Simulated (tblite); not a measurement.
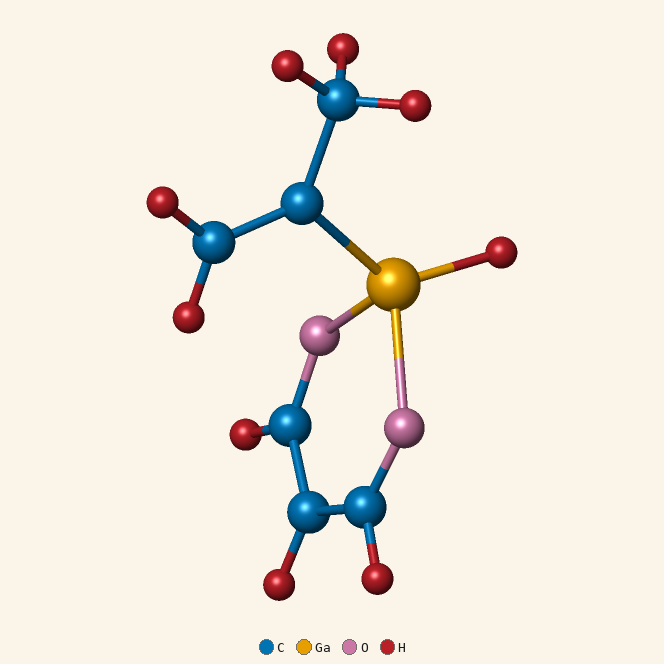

Source: calculation with tblite.

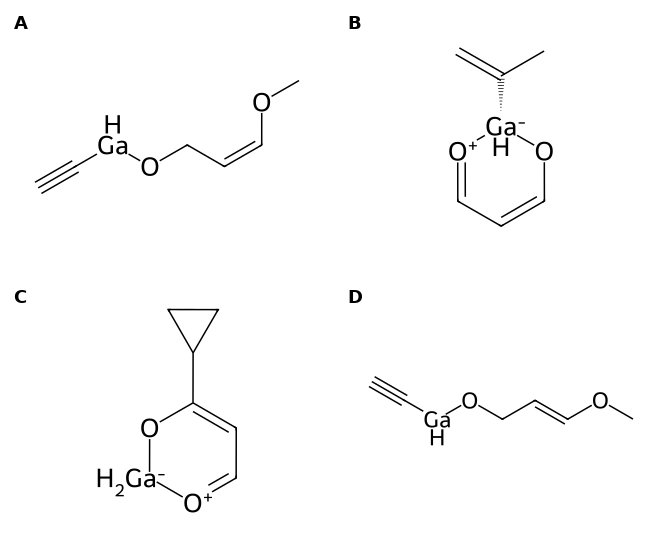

**Which structural formula matches the 3D model?**

B, `C=[C](C)[Ga@@H-]1[O]C=CC=[O+]1`.

Timing: 4 timed runs behind this (inputs of 18 atoms) needed 1.2 s of wall time each, on one thread of Arm Neoverse N1. The hosts were shared, so the times are rough.
